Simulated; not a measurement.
## WH2BrOF5: nudged elastic band

WH2BrOF5, computed with RKS PBE/def2-SVP.

It belongs to a series of runs on one base structure; here: band between the two ends.

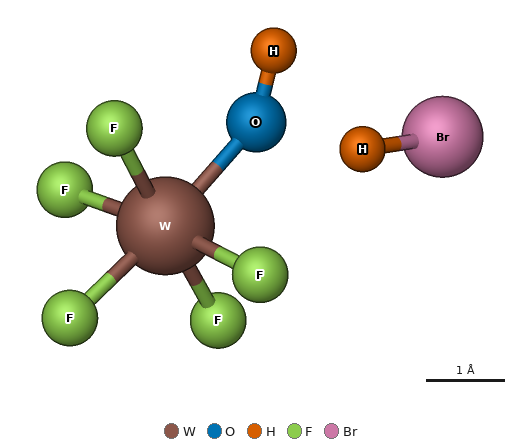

Fig. 1: The starting structure (ball-and-stick view, seen at a tilt). Sticks mark near contacts.

Input:
```yaml
crystal:
  periodic: [false, false, false]
  atoms:
    - { symbol: W, position_ang: [-0.233844, -0.144751, -0.236032] }
    - { symbol: O, position_ang: [-0.116198, 0.481107, 1.535154] }
    - { symbol: H, position_ang: [-0.674016, 0.581333, 2.329014] }
    - { symbol: F, position_ang: [1.555317, 0.263757, -0.561344] }
    - { symbol: F, position_ang: [-0.697801, 1.543083, -0.892403] }
    - { symbol: F, position_ang: [-2.028907, -0.539627, 0.131282] }
    - { symbol: F, position_ang: [0.290484, -1.871261, 0.253538] }
    - { symbol: F, position_ang: [-0.54408, -0.810476, -1.951542] }
    - { symbol: Br, position_ang: [2.66056, 1.857417, 3.180711] }
    - { symbol: H, position_ang: [1.672684, 1.268318, 2.310423] }
basis:
  gaussian: { orbitals: def2-SVP }
hamiltonian:
  xc: pbe
neb:
  order_check: false
  images: 4
  f_tol: 0.05
  max_iterations: 60
  climbing: false
  final_atoms:
    - { symbol: W, position_ang: [0.4991313, -0.14390966, -0.47135137] }
    - { symbol: O, position_ang: [-0.25214119, 1.108251, 3.28218159] }
    - { symbol: H, position_ang: [-0.88358709, 0.46929355, 2.89905539] }
    - { symbol: F, position_ang: [1.79803527, -0.23554577, -1.80847284] }
    - { symbol: F, position_ang: [0.13755739, 1.63360934, -0.92082883] }
    - { symbol: F, position_ang: [-0.91498348, -0.09240216, 0.77005544] }
    - { symbol: F, position_ang: [0.76501277, -1.94513993, -0.06183059] }
    - { symbol: F, position_ang: [-0.76422489, -0.66981687, -1.75868685] }
    - { symbol: Br, position_ang: [2.09702554, 0.54608254, 1.22041373] }
    - { symbol: H, position_ang: [-0.59762664, 1.95847794, 2.94826534] }
  initial_path:
    images:
      - { positions_ang: [[-0.233844, -0.144751, -0.236032], [-0.116198, 0.481107, 1.535154], [-0.674016, 0.581333, 2.329014], [1.555317, 0.263757, -0.561344], [-0.697801, 1.543083, -0.892403], [-2.028907, -0.539627, 0.131282], [0.290484, -1.871261, 0.253538], [-0.54408, -0.810476, -1.951542], [2.66056, 1.857417, 3.180711], [1.672684, 1.268318, 2.310423]] }
      - { positions_ang: [[-0.13816696, -0.11172341, -0.13000483], [-0.07559552, 0.35906426, 1.84370338], [-0.77525059, 0.32093806, 2.46266482], [1.6753013, 0.13406691, -0.31875246], [-0.41655315, 1.63696312, -0.60079764], [-1.95517642, -0.34933452, 0.08394401], [0.17644183, -1.88361554, 0.24070739], [-0.31783262, -0.58812557, -1.89526879], [2.34970585, 1.90958484, 2.20488234], [1.36132528, 1.20108185, 2.20772277]] }
      - { positions_ang: [[-0.04248992, -0.07869581, -0.02397765], [-0.03499304, 0.23702153, 2.15225277], [-0.87648517, 0.06054312, 2.59631565], [1.7952856, 0.00437681, -0.07616093], [-0.13530531, 1.73084325, -0.30919229], [-1.88144585, -0.15904204, 0.03660602], [0.06239966, -1.89597008, 0.22787678], [-0.09158525, -0.36577515, -1.83899557], [2.03885171, 1.96175268, 1.22905368], [1.04996656, 1.13384569, 2.10502254]] }
      - { positions_ang: [[0.10410514, -0.07852755, -0.07104153], [-0.06218168, 0.36245033, 2.50165828], [-0.91839939, 0.03813523, 2.71032392], [1.84382926, -0.09548374, -0.32558669], [0.03176637, 1.74894852, -0.31487745], [-1.65866114, -0.06959707, 0.16436071], [0.15730542, -1.91074586, 0.16480307], [-0.13561423, -0.33764332, -1.80042454], [1.92614482, 1.69948579, 0.83699423], [0.59590444, 1.27187768, 2.232591]] }
      - { positions_ang: [[0.30161822, -0.1112186, -0.27119645], [-0.15716143, 0.73535066, 2.89191994], [-0.90099324, 0.25371439, 2.80468965], [1.82093226, -0.16551476, -1.06702977], [0.08466188, 1.69127893, -0.61785314], [-1.28682231, -0.08099961, 0.46720807], [0.46115909, -1.92794289, 0.05148624], [-0.44991956, -0.50373009, -1.7795557], [2.01158518, 1.12278417, 1.02870398], [-0.0008611, 1.61517781, 2.59042817]] }
      - { positions_ang: [[0.4991313, -0.14390966, -0.47135137], [-0.25214119, 1.108251, 3.28218159], [-0.88358709, 0.46929355, 2.89905539], [1.79803527, -0.23554577, -1.80847284], [0.13755739, 1.63360934, -0.92082883], [-0.91498348, -0.09240216, 0.77005544], [0.76501277, -1.94513993, -0.06183059], [-0.76422489, -0.66981687, -1.75868685], [2.09702554, 0.54608254, 1.22041373], [-0.59762664, 1.95847794, 2.94826534]] }
```

Machine: 4 threads of Arm Neoverse V2, 24 GiB of memory available, shared host.

Command:
```bash
dft run input.yaml --threads 4 --pin off --max-ram 5120MiB --backend cpu --events-out ev --progress --plain --runs-dir out
```

Output:
```
Engine: dft, aarch64-unknown-linux-gnu
Functional definition: PBE
  parameter kappa = 0.804
  parameter beta = 0.06672455060314922
  exchange = pbe_x(kappa = kappa, mu = beta*pi^2/3)
  correlation = pbe_c(beta = beta)
1651 factors; their error is unknown
mean field evaluation 1: about -87482.9007 eV, gradient 9.7e1 eV
mean field evaluation 2: about -87194.9676 eV, gradient 3.2e2 eV
mean field evaluation 4: about -87497.5370 eV, gradient 3.3e1 eV
mean field evaluation 8: about -87499.4263 eV, gradient 4.3e-1 eV
mean field evaluation 16: about -87499.3052 eV, gradient 8.2e-3 eV
mean field -87499.30523109 eV, -3215.5401580833 hartree, gradient 3.7e-5 eV, S^2 0.000000; 0 other end points of the search recorded, 0 dependent functions left out
the calculation of the forces begins
reference -87499.30530427 eV, -3215.5401607727 hartree; 52, 52 occupied and 106, 106 virtual orbitals, 1651 factors
1651 factors; their error is unknown
mean field evaluation 32: about -87499.1369 eV, gradient 1.4e-1 eV
mean field -87499.01380466 eV, -3215.5294483595 hartree, gradient 3.7e-5 eV, S^2 0.000000; 2 other end points of the search recorded, 0 dependent functions left out
[... from here on the field's lines of each further geometry are left out, up to the last ...]
NEB iter   1: max|band force component| = 8.601e0 eV/Å  barrier→ = 5.7839 eV  barrier← = 5.4925 eV  Δτ_max = 0.2000 Å  (448 SCF iters)
NEB iter   2: max|band force component| = 3.514e0 eV/Å  barrier→ = 2.7750 eV  barrier← = 2.4836 eV  Δτ_max = 0.2000 Å  (173 SCF iters)
NEB iter   3: max|band force component| = 1.977e0 eV/Å  barrier→ = 1.2982 eV  barrier← = 1.0068 eV  Δτ_max = 0.2000 Å  (160 SCF iters)
NEB iter   4: max|band force component| = 1.635e0 eV/Å  barrier→ = 0.8243 eV  barrier← = 0.5329 eV  Δτ_max = 0.2000 Å  (162 SCF iters)
NEB iter   5: max|band force component| = 4.071e0 eV/Å  barrier→ = 1.3648 eV  barrier← = 1.0734 eV  Δτ_max = 0.0988 Å  (150 SCF iters)
NEB iter   6: max|band force component| = 8.405e-1 eV/Å  barrier→ = 0.9762 eV  barrier← = 0.6848 eV  Δτ_max = 0.2000 Å  (148 SCF iters)
NEB iter   7: max|band force component| = 1.026e0 eV/Å  barrier→ = 1.0120 eV  barrier← = 0.7205 eV  Δτ_max = 0.1032 Å  (148 SCF iters)
NEB iter   8: max|band force component| = 5.686e-1 eV/Å  barrier→ = 0.9397 eV  barrier← = 0.6483 eV  Δτ_max = 0.1000 Å  (144 SCF iters)
NEB iter   9: max|band force component| = 5.926e-1 eV/Å  barrier→ = 0.9527 eV  barrier← = 0.6612 eV  Δτ_max = 0.0501 Å  (140 SCF iters)
NEB iter  10: max|band force component| = 5.690e-1 eV/Å  barrier→ = 0.9359 eV  barrier← = 0.6445 eV  Δτ_max = 0.0502 Å  (133 SCF iters)
NEB iter  11: max|band force component| = 7.236e-1 eV/Å  barrier→ = 0.9264 eV  barrier← = 0.6349 eV  Δτ_max = 0.1007 Å  (131 SCF iters)
NEB iter  12: max|band force component| = 1.106e0 eV/Å  barrier→ = 0.8377 eV  barrier← = 0.5463 eV  Δτ_max = 0.2000 Å  (151 SCF iters)
NEB iter  13: max|band force component| = 2.593e0 eV/Å  barrier→ = 0.7411 eV  barrier← = 0.4497 eV  Δτ_max = 0.0991 Å  (144 SCF iters)
NEB iter  14: max|band force component| = 6.466e-1 eV/Å  barrier→ = 0.5216 eV  barrier← = 0.2302 eV  Δτ_max = 0.2000 Å  (146 SCF iters)
NEB iter  15: max|band force component| = 7.438e-1 eV/Å  barrier→ = 0.4709 eV  barrier← = 0.1794 eV  Δτ_max = 0.1003 Å  (145 SCF iters)
NEB iter  16: max|band force component| = 6.996e-1 eV/Å  barrier→ = 0.4473 eV  barrier← = 0.1559 eV  Δτ_max = 0.1002 Å  (141 SCF iters)
NEB iter  17: max|band force component| = 6.393e-1 eV/Å  barrier→ = 0.4405 eV  barrier← = 0.1491 eV  Δτ_max = 0.1982 Å  (142 SCF iters)
NEB iter  18: max|band force component| = 9.213e-1 eV/Å  barrier→ = 0.4855 eV  barrier← = 0.1941 eV  Δτ_max = 0.1006 Å  (150 SCF iters)
NEB iter  19: max|band force component| = 3.635e-1 eV/Å  barrier→ = 0.4357 eV  barrier← = 0.1442 eV  Δτ_max = 0.1930 Å  (143 SCF iters)
NEB iter  20: max|band force component| = 8.847e-1 eV/Å  barrier→ = 0.4074 eV  barrier← = 0.1160 eV  Δτ_max = 0.0611 Å  (140 SCF iters)
NEB iter  21: max|band force component| = 1.919e-1 eV/Å  barrier→ = 0.3975 eV  barrier← = 0.1061 eV  Δτ_max = 0.0952 Å  (128 SCF iters)
NEB iter  22: max|band force component| = 1.852e-1 eV/Å  barrier→ = 0.4051 eV  barrier← = 0.1137 eV  Δτ_max = 0.0621 Å  (130 SCF iters)
NEB iter  23: max|band force component| = 1.892e-1 eV/Å  barrier→ = 0.3889 eV  barrier← = 0.0975 eV  Δτ_max = 0.0316 Å  (131 SCF iters)
NEB iter  24: max|band force component| = 1.761e-1 eV/Å  barrier→ = 0.3961 eV  barrier← = 0.1046 eV  Δτ_max = 0.0317 Å  (128 SCF iters)
NEB iter  25: max|band force component| = 1.469e-1 eV/Å  barrier→ = 0.3912 eV  barrier← = 0.0997 eV  Δτ_max = 0.0634 Å  (127 SCF iters)
NEB iter  26: max|band force component| = 1.838e-1 eV/Å  barrier→ = 0.3869 eV  barrier← = 0.0954 eV  Δτ_max = 0.0632 Å  (128 SCF iters)
NEB iter  27: max|band force component| = 2.585e-1 eV/Å  barrier→ = 0.3798 eV  barrier← = 0.0884 eV  Δτ_max = 0.0635 Å  (129 SCF iters)
NEB iter  28: max|band force component| = 3.112e-1 eV/Å  barrier→ = 0.3750 eV  barrier← = 0.0835 eV  Δτ_max = 0.0631 Å  (129 SCF iters)
NEB iter  29: max|band force component| = 2.828e-1 eV/Å  barrier→ = 0.3686 eV  barrier← = 0.0771 eV  Δτ_max = 0.0632 Å  (130 SCF iters)
NEB iter  30: max|band force component| = 2.449e-1 eV/Å  barrier→ = 0.3638 eV  barrier← = 0.0724 eV  Δτ_max = 0.0626 Å  (129 SCF iters)
NEB iter  31: max|band force component| = 2.012e-1 eV/Å  barrier→ = 0.3597 eV  barrier← = 0.0682 eV  Δτ_max = 0.0624 Å  (130 SCF iters)
NEB iter  32: max|band force component| = 1.193e-1 eV/Å  barrier→ = 0.3539 eV  barrier← = 0.0625 eV  Δτ_max = 0.0625 Å  (130 SCF iters)
NEB iter  33: max|band force component| = 7.394e-2 eV/Å  barrier→ = 0.3497 eV  barrier← = 0.0583 eV  Δτ_max = 0.0626 Å  (133 SCF iters)
NEB iter  34: max|band force component| = 5.382e-2 eV/Å  barrier→ = 0.3549 eV  barrier← = 0.0634 eV  Δτ_max = 0.0628 Å  (131 SCF iters)
the calculation of the forces begins
reference -87498.95890396 eV, -3215.5274307959 hartree; 52, 52 occupied and 106, 106 virtual orbitals, 1651 factors
1651 factors; their error is unknown
mean field evaluation 1312: about -87498.9441 eV, gradient 8.2e-6 eV
mean field -87498.94408112 eV, -3215.5268860667 hartree, gradient 8.2e-6 eV, S^2 0.000000; 1 other end points of the search recorded, 0 dependent functions left out
the calculation of the forces begins
reference -87498.94415169 eV, -3215.5268886600 hartree; 52, 52 occupied and 106, 106 virtual orbitals, 1651 factors
NEB iter  35: max|band force component| = 3.677e-2 eV/Å  barrier→ = 0.3611 eV  barrier← = 0.0697 eV  Δτ_max = 0.0000 Å  (314 SCF iters)
```

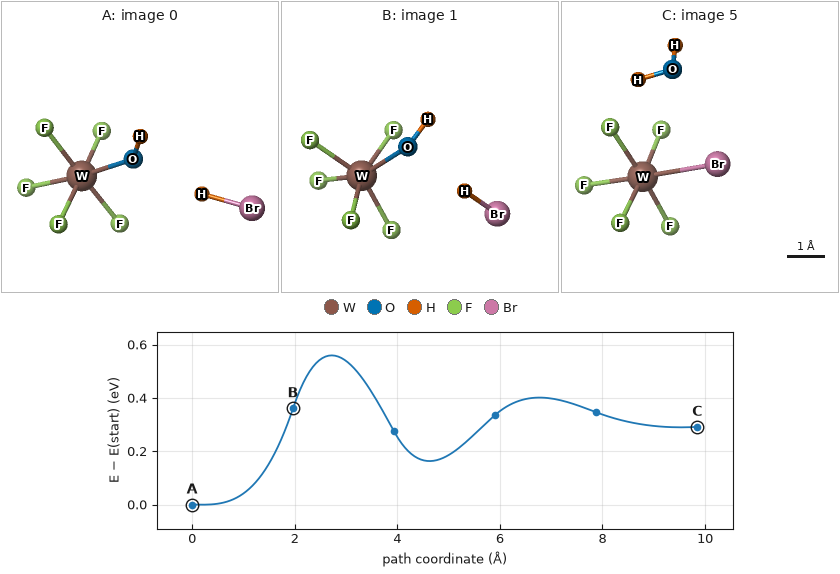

Fig. 2: Images of the last band (counted from 0; ball-and-stick, seen at a tilt) above the energy along the path; the line is a cubic interpolation that uses the forces. The highest image is number 1, 0.361 eV above the start and 0.070 eV above the end; the end lies 0.291 eV above the start. A further maximum stands at image 4, 0.346 eV from the start, so the path isn't one elementary step. The path is 9.85 Å long. The band converged in 35 iterations.

```
Total energy: -87498.94415169 eV, -3215.5268886600 hartree
Atom 0 at    -0.165845    -0.167886    -0.075348 Å, force    -0.131183    -0.044416    -0.008459 eV/Å
Atom 1 at    -0.369319     0.369715     1.749619 Å, force     0.041329    -0.005746    -0.124216 eV/Å
Atom 2 at    -0.718023     1.268083     1.935401 Å, force    -0.029915    -0.078180    -0.012675 eV/Å
Atom 3 at     1.596327     0.167761    -0.570510 Å, force    -0.049906     0.164882     0.116403 eV/Å
Atom 4 at    -0.705278     1.630942    -0.266043 Å, force    -0.001314    -0.016861    -0.125166 eV/Å
Atom 5 at    -1.768478    -1.115942    -0.042966 Å, force    -0.132834     0.002219    -0.009356 eV/Å
Atom 6 at     0.599861    -1.708822     0.652808 Å, force    -0.086723    -0.095315    -0.122722 eV/Å
Atom 7 at    -0.466514    -0.208499    -1.923588 Å, force    -0.035593    -0.150571    -0.026291 eV/Å
Atom 8 at     2.476877     1.638554     2.106487 Å, force     0.135905     0.065321     0.342757 eV/Å
Atom 9 at     1.404591     0.754993     2.532941 Å, force     0.290235     0.158667    -0.030275 eV/Å
Dipole moment:    -0.279537     0.142975     0.302109 e Å
this run last wrote the band of iteration 35 to [file]
```

The last band as extended XYZ (Å, eV, eV/Å):
```
10
Properties=species:S:1:pos:R:3:forces:R:3 image=0 energy=-87499.30523
W    -0.2338   -0.1448   -0.2360    0.0005  -0.0027   0.0029
O    -0.1162    0.4811    1.5352    0.0049   0.0052  -0.0019
H    -0.6740    0.5813    2.3290   -0.0004   0.0000  -0.0012
F     1.5553    0.2638   -0.5613   -0.0011   0.0026   0.0014
F    -0.6978    1.5431   -0.8924    0.0019   0.0015   0.0036
F    -2.0289   -0.5396    0.1313   -0.0006  -0.0041  -0.0041
F     0.2905   -1.8713    0.2535   -0.0033   0.0000  -0.0026
F    -0.5441   -0.8105   -1.9515   -0.0014  -0.0024   0.0018
Br    2.6606    1.8574    3.1807   -0.0030  -0.0023  -0.0038
H     1.6727    1.2683    2.3104    0.0025   0.0022   0.0040
10
Properties=species:S:1:pos:R:3:forces:R:3 image=1 energy=-87498.94408
W    -0.1658   -0.1679   -0.0753   -0.1312  -0.0444  -0.0085
O    -0.3693    0.3697    1.7496    0.0413  -0.0057  -0.1242
H    -0.7180    1.2681    1.9354   -0.0299  -0.0782  -0.0127
F     1.5963    0.1678   -0.5705   -0.0499   0.1649   0.1164
F    -0.7053    1.6309   -0.2660   -0.0013  -0.0169  -0.1252
F    -1.7685   -1.1159   -0.0430   -0.1328   0.0022  -0.0094
F     0.5999   -1.7088    0.6528   -0.0867  -0.0953  -0.1227
F    -0.4665   -0.2085   -1.9236   -0.0356  -0.1506  -0.0263
Br    2.4769    1.6386    2.1065    0.1359   0.0653   0.3428
H     1.4046    0.7550    2.5329    0.2902   0.1587  -0.0303
10
Properties=species:S:1:pos:R:3:forces:R:3 image=2 energy=-87499.03035
W     0.2324    0.0132   -0.0527    0.1348   0.0558  -0.0303
O    -0.4407    0.4213    2.1078    0.0444  -0.0125   0.1313
H    -0.5851    1.3972    2.0777   -0.0685  -0.1382   0.1047
F     1.7930   -0.4532   -0.9605    0.0813  -0.0858  -0.1832
F    -0.6966    1.6614   -0.0044    0.0682   0.0476   0.0170
F    -1.3900   -0.9213    0.0629    0.0653   0.1702   0.0921
F     0.7787   -1.4552    0.9898    0.0480   0.0438   0.0009
F    -0.2886    0.1468   -1.8520    0.0521  -0.0407   0.0786
Br    2.0637    1.4782    1.1321   -0.1161  -0.0626  -0.2491
H     0.4173    0.3405    2.5980   -0.3095   0.0223   0.0381
10
Properties=species:S:1:pos:R:3:forces:R:3 image=3 energy=-87498.96930
W     0.3179    0.0832   -0.0492   -0.0191  -0.0142   0.0543
O    -0.2244    0.3687    2.1930    0.0094   0.0427  -0.1162
H    -1.1849    0.5125    2.3274   -0.0036   0.0038  -0.0531
F     1.7918   -0.0251   -1.2132   -0.0142   0.0105   0.0530
F    -0.1727    1.8464   -0.4343   -0.0383   0.0102   0.1039
F    -1.5283   -0.1931    0.3466   -0.0595  -0.0740  -0.0120
F     0.6834   -1.6090    0.6314   -0.0062  -0.0081   0.0316
F    -0.3910   -0.5235   -1.6828    0.0159   0.0331   0.0074
Br    2.2799    1.1688    1.2581    0.0631  -0.0115   0.0097
H     0.3124    1.0000    2.7218    0.0526   0.0074  -0.0785
10
Properties=species:S:1:pos:R:3:forces:R:3 image=4 energy=-87498.95883
W     0.4443    0.0774   -0.4715    0.0198  -0.0049  -0.0454
O    -0.3804    0.2451    3.2127   -0.0137  -0.0036   0.0715
H    -1.1713    0.5296    2.7168   -0.0010  -0.0157   0.0299
F     1.8781   -0.3063   -1.5998    0.0008  -0.0107  -0.0354
F     0.1129    1.6668   -1.3951    0.0170  -0.0114  -0.0574
F    -1.1000    0.4223    0.5306    0.0373   0.0410   0.0233
F     0.6869   -1.5243    0.4435    0.0065   0.0056  -0.0259
F    -0.6430   -0.8240   -1.7034   -0.0062  -0.0105  -0.0084
Br    1.9360    1.2651    1.0636   -0.0304   0.0015   0.0042
H     0.1208    1.0771    3.3013   -0.0302   0.0086   0.0434
10
Properties=species:S:1:pos:R:3:forces:R:3 image=5 energy=-87499.01380
W     0.4991   -0.1439   -0.4714    0.0025  -0.0013   0.0026
O    -0.2521    1.1083    3.2822   -0.0229   0.0173  -0.0143
H    -0.8836    0.4693    2.8991    0.0110   0.0122   0.0069
F     1.7980   -0.2355   -1.8085   -0.0020   0.0019  -0.0021
F     0.1376    1.6336   -0.9208    0.0020  -0.0012   0.0016
F    -0.9150   -0.0924    0.7701    0.0023   0.0023  -0.0002
F     0.7650   -1.9451   -0.0618   -0.0027  -0.0024  -0.0032
F    -0.7642   -0.6698   -1.7587    0.0000  -0.0033  -0.0021
Br    2.0970    0.5461    1.2204   -0.0005   0.0026   0.0004
H    -0.5976    1.9585    2.9483    0.0104  -0.0281   0.0104
```

Key numbers:

| quantity | value |
| --- | --- |
| outcome | converged |
| highest image above the start | 0.361 eV |
| highest image above the end | 0.070 eV |
| wall time | 5.9 min (CPU time 23 min) |
| peak memory | 0.27 GiB |

Notes:

Whether the highest image is a saddle point, and of what order, was not checked.
